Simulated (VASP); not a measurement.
## Ag under biaxial strain in the (111) plane

Wanted: the elastic response of Ag to biaxial strain in the (111) plane, with a fit that predicts a row left out.

Program: VASP 6.6.1. Level of theory: PBEsol; plane waves and PAW (Ag), in the first sound run; inputs show where later runs differ. Results are calculated unless marked as measured.

### Step 1. Set-up

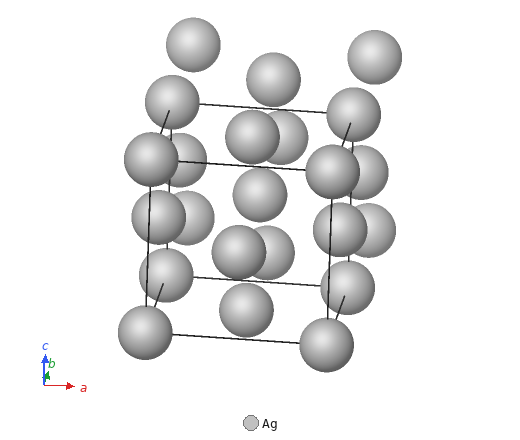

The cell as given, slightly off an axis (silver light grey). 1×2×1 cells are drawn. This picture shows the conventional cell, with its axes. Some periodic images of atoms are drawn too.

Coordinates:

```xyz
1
Lattice="0.0000 2.0450 2.0450 2.0450 0.0000 2.0450 2.0450 2.0450 0.0000" Properties=species:S:1:pos:R:3 pbc="T T T"
Ag    0.0000    0.0000    0.0000
```

### Step 2. Relax the crystal, PBEsol

The series starts from the cell that this level prefers, so that zero strain is near zero stress.

This step took 2 runs in a row; the last is shown.

Level: PBEsol; plane waves and PAW (Ag).

The input, INCAR:

```
SYSTEM = Ag
PREC = Accurate
ENCUT = 450
EDIFF = 1E-07
NELM = 120
ISMEAR = 1
SIGMA = 0.15
LREAL = .FALSE.
ALGO = Normal
GGA = PS
NBANDS = 11
LASPH = .TRUE.
LORBIT = 11
LWAVE = .FALSE.
LCHARG = .FALSE.
KPAR = 8
IBRION = 2
NSW = 40
ISIF = 3
EDIFFG = -0.005
POTIM = 0.4
```

The input, POSCAR:

```
Ag
1.0
    0.0000000000      2.0262308355      2.0262308355
    2.0262308355      0.0000000000      2.0262308355
    2.0262308355      2.0262308355      0.0000000000
Ag
1
Direct
    0.0000000000      0.0000000000      0.0000000000
```

The input, KPOINTS:

```
Automatic mesh
0
Gamma
25 25 25
0 0 0
```

The projector-augmented-wave data sets are Ag (PBE family, release 64).

The run is started by

```
> mpirun -np 8 vasp_std
```

What it wrote:

```text
[banner, memory and clock lines left out]
running    8 mpi-ranks, on    1 nodes
[...]
|                                                                             |
|           W    W    AA    RRRRR   N    N  II  N    N   GGGG   !!!           |
|           W    W   A  A   R    R  NN   N  II  NN   N  G    G  !!!           |
|           W    W  A    A  R    R  N N  N  II  N N  N  G       !!!           |
|           W WW W  AAAAAA  RRRRR   N  N N  II  N  N N  G  GGG   !            |
|           WW  WW  A    A  R   R   N   NN  II  N   NN  G    G                |
|           W    W  A    A  R    R  N    N  II  N    N   GGGG   !!!           |
|                                                                             |
|     For optimal performance we recommend to set                             |
|       NCORE = 2 up to number-of-cores-per-socket                            |
|     NCORE specifies how many cores store one orbital (NPAR=cpu/NCORE).      |
|     This setting can greatly improve the performance of VASP for DFT.       |
[...]
|     You enforced a specific xc type in the INCAR file but a different       |
|     [... a line on the potential file left out ...]
|     I HOPE YOU KNOW WHAT YOU ARE DOING!                                     |
|                                                                             |

 LDA part: xc-table for (Slater+PW92), standard interpolation
 POSCAR, INCAR and KPOINTS ok, starting setup
[...]
entering main loop
       N       E                     dE             d eps       ncg     rms          rms(c)
DAV:   1     0.437617086981E+02    0.43762E+02   -0.51080E+03 10378   0.803E+02
DAV:   2    -0.306193021492E+01   -0.46824E+02   -0.44378E+02 11191   0.185E+02
DAV:   3    -0.366637260111E+01   -0.60444E+00   -0.60408E+00 11333   0.228E+01
DAV:   4    -0.366805776146E+01   -0.16852E-02   -0.16851E-02 10976   0.126E+00
[...]
DAV:  10    -0.330755995979E+01   -0.22431E-05   -0.23078E-06 11116   0.131E-02    0.464E-03
DAV:  11    -0.330755981944E+01    0.14034E-06   -0.80510E-08  7036   0.257E-03    0.510E-04
DAV:  12    -0.330755979353E+01    0.25916E-07   -0.67055E-09  5689   0.741E-04
   1 F= -.33075598E+01 E0= -.33074775E+01  d E =-.330756E+01
[...]
reached required accuracy - stopping structural energy minimisation
```

Run time: 4.4 s. Hardware: 8 MPI ranks of Intel Xeon 6975P-C (Granite Rapids), shared host; peak memory 1.3 GiB; 29 s of CPU time.

The logs omit lines about the potential files and the build; timing stands in the text.

Parts of OUTCAR (step 2):

```text
  Total       -0.0009354     -0.0009354     -0.0009354     -0.0000000      0.0000000     -0.0000000
  in kB       -0.0900769     -0.0900769     -0.0900769     -0.0000000      0.0000000     -0.0000000
  external PRESSURE =      -0.0900769 kB  Pullay stress =       0.0000000 kB

 POSITION                                       TOTAL-FORCE (eV/Angst)
 -----------------------------------------------------------------------------------
      0.00000      0.00000      0.00000         0.000000      0.000000      0.000000
 -----------------------------------------------------------------------------------
    total drift:                                0.000000     -0.000000      0.000000

  FREE ENERGIE OF THE ION-ELECTRON SYSTEM (eV)
  ---------------------------------------------------
  free  energy   TOTEN  =        -3.3075597935 eV

  energy  without entropy=       -3.3073130168  energy(sigma->0) =       -3.30747753

 reached required accuracy - stopping structural energy minimisation

[... 3 further parts left out ...]
[key lines of the parts left out:]
E-fermi :   8.5716
```

Numbers from this step:

```
energy(sigma→0) of the program : -3.3075 eV
stress, compression positive   : -0.01 along [111], -0.01 across it (mean), GPa
volume                         : 16.638 Å³
ionic steps                    : 1
```

### Step 3. Strain along the normal, PBEsol

One member in full: the plane is strained by 1.5 %, and the strain along the normal is moved by secant steps until the normal stress is under 0.012 GPa or five steps are spent; the atoms relax at each step.

This step took 3 runs, each at a new trial strain with the atoms of the one before; the last is shown.

Level: PBEsol; plane waves and PAW (Ag).

INCAR: that of step 2 with these lines changed.

```diff
@@ -15,7 +15,7 @@
 LCHARG = .FALSE.
-KPAR = 8
-IBRION = 2
-NSW = 40
-ISIF = 3
-EDIFFG = -0.005
-POTIM = 0.4
+KPAR = 2
+IBRION = 1
+NSW = 25
+ISIF = 2
+EDIFFG = -0.004
+POTIM = 0.3
```

The input, POSCAR:

```
Ag
1.0
   -0.0417661150      2.0148581840      2.0148581840
    2.0148581840     -0.0417661150      2.0148581840
    2.0148581840      2.0148581840     -0.0417661150
Ag
1
Direct
    0.0000000000      0.0000000000      0.0000000000
```

KPOINTS is that of step 2.

The run is started by

```
> mpirun -np 2 vasp_std
```

What it wrote:

```text
[banner, memory and clock lines left out]
running    2 mpi-ranks, on    1 nodes
[...]
[... a notice as in an earlier step ...]

 LDA part: xc-table for (Slater+PW92), standard interpolation
 POSCAR, INCAR and KPOINTS ok, starting setup
[...]
entering main loop
       N       E                     dE             d eps       ncg     rms          rms(c)
DAV:   1     0.440920670453E+02    0.44092E+02   -0.51082E+03 33334   0.799E+02
DAV:   2    -0.305032945069E+01   -0.47142E+02   -0.44718E+02 36083   0.185E+02
DAV:   3    -0.365802064899E+01   -0.60769E+00   -0.60720E+00 36820   0.228E+01
DAV:   4    -0.365972664107E+01   -0.17060E-02   -0.17059E-02 35447   0.126E+00
[...]
DAV:  10    -0.330406627702E+01   -0.23490E-05   -0.22409E-06 36040   0.132E-02    0.462E-03
DAV:  11    -0.330406606167E+01    0.21536E-06   -0.74813E-08 22869   0.248E-03    0.505E-04
DAV:  12    -0.330406603353E+01    0.28141E-07   -0.64031E-09 18415   0.726E-04
   1 F= -.33040660E+01 E0= -.33039915E+01  d E =-.330407E+01
 BRION: g(F)=  0.671E-62 g(S)=  0.000E+00
 reached required accuracy - stopping structural energy minimisation
```

Run time: 32 s. Hardware: 2 MPI ranks; peak memory 0.6 GiB; 62 s of CPU time.

OUTCAR, selected parts (step 3):

```text
  Total       -0.1540148     -0.1540148     -0.1540148      0.0775058      0.0775058      0.0775058
  in kB      -14.6289563    -14.6289563    -14.6289563      7.3618153      7.3618153      7.3618153
  external PRESSURE =     -14.6289563 kB  Pullay stress =       0.0000000 kB

 POSITION                                       TOTAL-FORCE (eV/Angst)
 -----------------------------------------------------------------------------------
      0.00000      0.00000      0.00000         0.000000     -0.000000      0.000000
 -----------------------------------------------------------------------------------
    total drift:                                0.000000      0.000000      0.000000

  FREE ENERGIE OF THE ION-ELECTRON SYSTEM (eV)
  ---------------------------------------------------
  free  energy   TOTEN  =        -3.3040660335 eV

  energy  without entropy=       -3.3038425447  energy(sigma->0) =       -3.30399154

[... 1 part as in an earlier step ...]

[... 3 further parts left out ...]
[key lines of the parts left out:]
E-fermi :   8.3942
```

This run gave:

| Quantity | Value |
| --- | --- |
| energy(sigma→0) of the program | -3.3040 eV |
| stress, compression positive | 0.01 along [111], -2.20 across it (mean), GPa |
| ionic steps | 1 |

### Step 4. The whole series

The other members went through these steps as far as the tables show, with the same cutoff and, step by step, the same mesh; 26 runs are not shown. The session took 0.51 core hours (wall time by ranks) on a shared machine.

```tsv
in-plane strain (%)	strain along the normal (%)	in-plane stress, tension positive (GPa)	energy above the unstrained row (meV/atom)
-2.000	1.970	-4.232	7.893
-1.500	1.525	?	?
-1.000	1.047	-1.816	1.788
-0.500	0.533	-0.848	0.441
0	0.000	0.009	0.000
0.500	-0.547	0.780	0.410
1.000	-1.080	1.505	1.585
1.500	-1.592	2.199	3.486
2.000	-2.063	2.897	6.085
```

### Step 5. A fit to the known rows

A least-squares parabola through the 8 rows shown, with e the strain in %: stress = − 0.1710 e² + 1.746 e + 0.006830 (GPa), r.m.s. residual 0.065 GPa.

At e = -1.5 this predicts -2.996 GPa.

### Step 6. Prediction against calculation

The calculation gives -2.944 GPa, so the prediction is 0.052 GPa too low, within twice the residual of the fit.

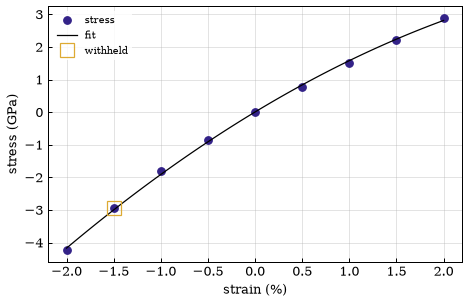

The rows, the fit and the withheld row.

Slopes at zero strain, from cubics through all rows: strain ratio -1.081, stress over strain 162 GPa.

### Step 7. What came out

| Property | Result |
| --- | --- |
| error of the predicted stress | -0.052 GPa |
| ratio of normal to in-plane strain | -1.081 |
| biaxial modulus | 162 GPa |

**Reading.** As a check, the curvature of the energy gives 160 GPa for the same modulus (energy per volume = M × strain²), 1 % from the slope of the stress. These are static values: temperature and zero-point motion are left out. In a metal the slopes also depend on mesh and smearing, which were held through the series.

[Lines on the potential files, build, host, timing and source positions are cut from VASP's logs without a mark.]

[Logs are printed without paths, hosts, clocks, repeated set-up lines and the standing remarks that a program may print on its own settings, such as how far it seeks lower states.]

[Hosts, paths, dates, database ids (printed as entryN), source tags and the programs' standing remarks are cut or masked in the printed files.]

[In band tables of VASP the shares of atoms and orbitals are scaled to a sum of 1 inside the atoms' spheres.]
